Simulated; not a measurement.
Consider Al2InSb2As (zincblende [001] superlattice).

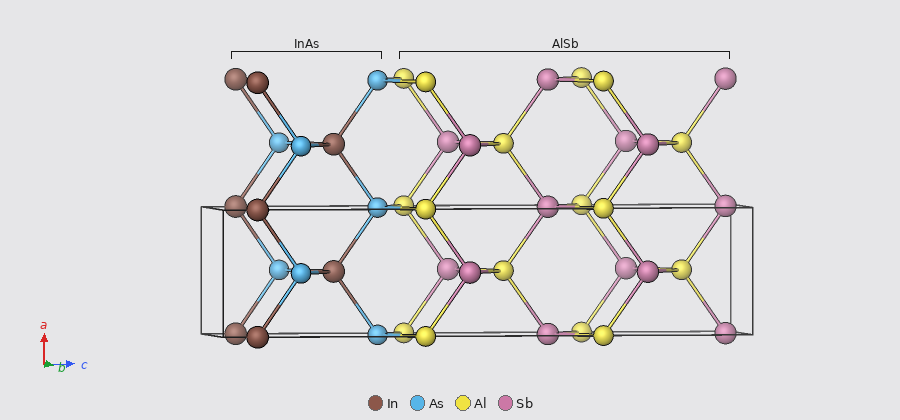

The structure (indium brown, arsenic blue, aluminium yellow, antimony pink). 2×1×1 cells are drawn. Some periodic images of atoms are drawn too.

The cell holds 12 atoms: 2 In, 2 As, 4 Al and 4 Sb. Cell: a = 4.346 Å, b = 4.330 Å, c = 18.345 Å, α = 90.0°, β = 90.0°, γ = 90.0°. It derives from InAs. Regions: InAs, 4 atoms (2 In and 2 As); AlSb, 8 atoms (4 Al and 4 Sb). The structure's axis is c.

```xyz
12
Lattice="4.3461 0.0000 0.0000 0.0000 4.3295 0.0000 0.0000 0.0000 18.3449" Properties=species:S:1:pos:R:3 pbc="T T T"
In    0.0000    0.0000    0.8879
As    2.1731    0.0000    2.3912
In    2.1731    2.1648    3.9046
As    0.0000    2.1648    5.4250
Al    0.0000    0.0000    6.7149
Sb    2.1731    0.0000    8.2478
Al    2.1731    2.1648    9.7903
Sb    0.0000    2.1648   11.3307
Al    0.0000    0.0000   12.8768
Sb    2.1731    0.0000   14.4166
Al    2.1731    2.1648   15.9662
Sb    0.0000    2.1648   17.4871
```

The structure was relaxed with PBEsol. The runs that relaxed it are not among those shown. Spin-orbit coupling is left out unless a run names it.

Gaps computed with an electronic-structure code without a self-energy: PBEsol 0.57 eV and PBEsol+SOC 0.43 eV.

Question: Estimate the G0W0@PBEsol gap with 4×4×2 mesh, 1439 empty bands, screening to 150 eV, PAW set soft_1 files.

About 1.17 eV: on its mesh the run moves the gap from 0.56 eV by +0.61 eV. Spin-orbit coupling is not in that value; its −0.14 eV at the PBEsol level would bring it to about 1.04 eV. Bands and cutoff are finite, so the gap is not at the basis limit. The miss can reach some tenths of an eV and take either sign; the mesh is an error of its own. The 4×4×2 mesh is coarse for this cell (its supercell is 17 Å along the shortest edge). The RPA ε∞ on it, from the PBEsol start, is 18.37, 23.86 and 28.92; such meshes misread the long-range screening, most where the gap is narrow. The many-body steps are scalar-relativistic: spin-orbit coupling is not in them.

Run times and hardware (Al2InSb2As, 12 atoms, cutoff 420 eV), all on 1 × NVIDIA H100 80GB HBM3 (shared by up to 6 runs) with 3 threads of AMD EPYC 7R13 (Zen 3), shared host:

| run | level | k-mesh | empty bands | screening cutoff | frequencies | wall time |
| --- | --- | --- | --- | --- | --- | --- |
| SCF and bands | PBEsol | 6×6×2 | – | – | – | 16 s |
| G0W0 | PBEsol | 4×4×2 | 1439 | 150 eV | contour deformation | 4.7 min |
| SCF and bands | PBEsol, spin-orbit | 6×6×2 | – | – | – | 20 s |

[Paths, hosts, dates, memory and timing lines, banners, echoed tables and standing remarks are left out of the program output.]

[Logs are printed without paths, hosts, clocks, repeated set-up lines and the standing remarks that a program may print on its own settings, such as how far it seeks lower states.]

[Runs of the session that timed out or met a known fault of the program may be left out.]

[Cells called generated may have been cut or substituted from an entry of the Crystallography Open Database or the Materials Project.]

[Hosts, paths, dates, database ids (printed as entryN), source tags and the programs' standing remarks are cut or masked in the printed files.]
